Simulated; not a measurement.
# C3H2S (charge −1): single-point calculation

The run: single-point calculation of C3H2S, charge −1, multiplicity 3. Method and program: UKS BLYP-d3bj/STO-3G.

The geometry comes from this level: PBE0-D4/def2-TZVP.

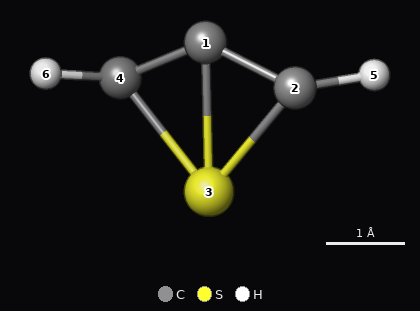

**Figure 1.** The input geometry (ball-and-stick view, seen on its broad side; atoms are numbered from 1 in the order of the input).

### The input
```yaml
crystal:
  periodic: [false, false, false]
  atoms:
    - {symbol: C, position_ang: [0.489855, 0.327656, 0.181014]}
    - {symbol: C, position_ang: [0.771682, -0.739511, -0.588627]}
    - {symbol: S, position_ang: [-1.060931, -0.679893, -0.380601]}
    - {symbol: C, position_ang: [-0.623654, 0.846045, 0.613067]}
    - {symbol: H, position_ang: [1.286675, -0.815424, -1.529506]}
    - {symbol: H, position_ang: [-0.907242, 0.982172, 1.598871]}
basis:
  gaussian: {orbitals: STO-3G, fitting: {mean_field: cc-pVTZ-jkfit}}
total_charge: -1
magnetization: {spin_polarized: true, initial_magnetization: 2}
hamiltonian: {xc: {name: BLYP}, dispersion: d3bj}
scf: {lower_state_search: full}
```

Launched with:
```bash
dft run in.yaml --threads 2 --pin off --events-out ev --progress --plain --max-ram 4352MiB
```

### Output
```
Error: a molecule whose nuclei and cores have a total charge of 36 cannot have a net charge of -1 together with 2 unpaired electrons
```

### What the run reported

- outcome: refused by the program
- hardware: 2 threads of Arm Neoverse V1, 23 GiB of memory available, shared host

### Diagnosis

A setting was made wrong on purpose: the charge and multiplicity don't fit the number of electrons. The program refused the input: “a molecule whose nuclei and cores have a total charge of 36 cannot have a net charge of -1 together with 2 unpaired electrons”

The run behind this (6 atoms in its input) lasted 0.05 s of wall time on 2 threads of Arm Neoverse V1. The machine was shared, and the program was a development build.
